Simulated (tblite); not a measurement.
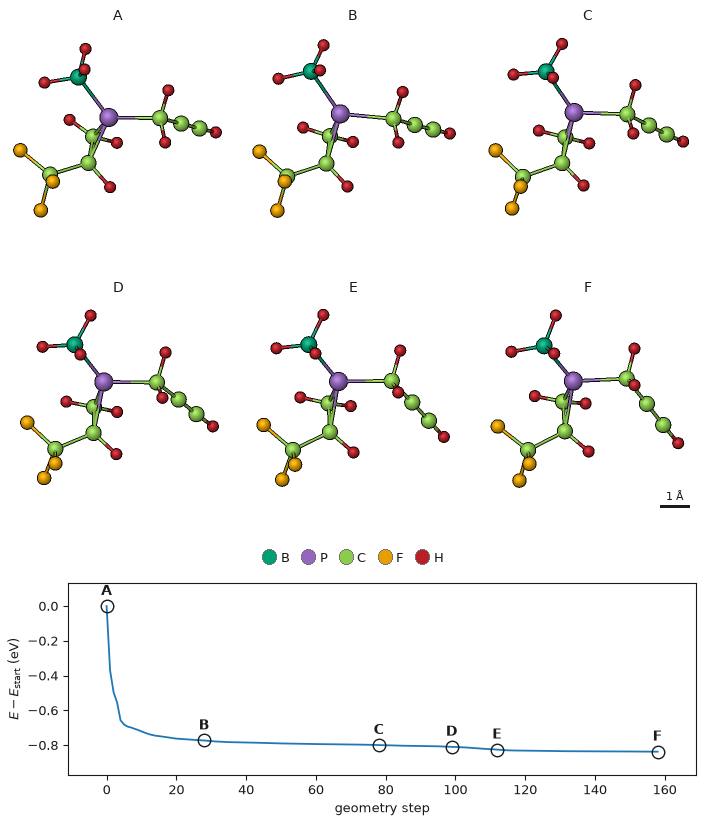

Frames of a relaxation of C₆H₉BF₃P, marked on the history of the run. A ball-and-stick model, seen at a tilt.

The calculation used GFN2-xTB geometry optimisation, gas phase (tblite). 

### What happens along the run?

The atom that moves furthest after the best rigid fit is an H atom (1.49 Å). By element the largest moves are H 1.49 Å, C 0.94 Å, F 0.54 Å, B 0.44 Å, P 0.35 Å. Near-neighbour distances that change, for instance: B–P 1.875 → 1.943 Å, C–F 1.410 → 1.349 Å, C–P 1.809 → 1.860 Å, C–P 1.790 → 1.840 Å. Among the angles between lasting bonds that change: B–P–C 114.6° → 131.4°, C–P–C 114.9° → 102.6°, C–P–C 116.1° → 105.1°. Among other motions, torsion angles change about C–P by about 40°. The energy falls by 0.837 eV in 158 geometry steps. The run took 2.4 s on 1 thread of Arm Neoverse N1, with other jobs on the host. From step 0 to 28: an H atom moves most (0.28 Å), energy −0.773 eV. From step 28 to 78: H atoms move most (0.34 Å), energy −0.026 eV. From step 78 to 99: an H atom moves most (0.47 Å), energy −0.010 eV. From step 99 to 112: an H atom moves most (0.42 Å), energy −0.016 eV. From step 112 to 158: an H atom moves most (0.28 Å), energy −0.012 eV.
